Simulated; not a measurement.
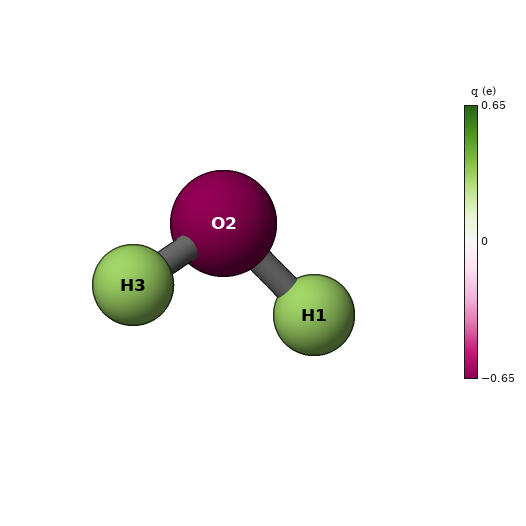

Atoms are coloured by their Mulliken charges. The computed structure is the end point of a PBE0-D4/def2-TZVP optimisation. Properties computed with RKS PBE0-D4/def2-TZVP.

List the Mulliken charges.

| atom | value (e) |
| --- | --- |
| H1 | 0.32 |
| O2 | −0.65 |
| H3 | 0.32 |

Mulliken values depend strongly on the basis set and can even reverse the polarity of a bond.

Timing: the PBE0-D4/def2-TZVP relaxation behind this (3 atoms in its input) took 0.55 s on 8 threads of Arm Neoverse V1. The host was shared, and the program was a development build.
